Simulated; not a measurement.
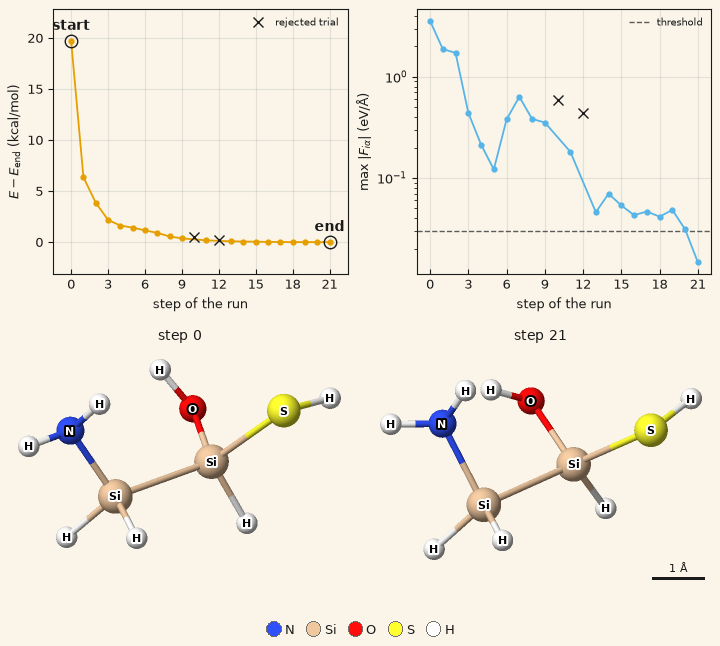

First and last geometry of a relaxation of Si2NH7SO (coarse preliminary run), with the history of the run. A ball-and-stick model, seen at a tilt.

The start comes from a force field.

These are results of RKS PBE-D4/def2-SVP, not measurements. (force threshold 0.03 eV/Å; at most 200 steps)

**Did the run converge, and what did it change?**

It converged. Over 19 accepted moves (21 points after the start) the energy falls by 19.7 kcal/mol. The largest force component goes from 3.6 to 0.015 eV/Å. The line search rejected the trial steps at points 10, 12 of the run, counted from 0. The atom that moves furthest after the best rigid fit is an H atom (0.92 Å). Largest moves by element: H 0.92 Å, O 0.60 Å, S 0.44 Å, N 0.40 Å, Si 0.25 Å. Near-neighbour distances that change, for instance: N–Si 1.655 → 1.784 Å, O–Si 1.619 → 1.684 Å, H–N 1.091 → 1.027 Å, H–O 1.054 → 0.992 Å. Among the angles between lasting bonds that change: N–Si–Si 112.4° → 95.5°, Si–Si–O 113.3° → 98.6°, Si–Si–H 110.6° → 121.7°. Among other motions, groups turn about O–Si by about 20°. Cost: 29 s on 4 threads of Arm Neoverse V2, with other jobs on the host.
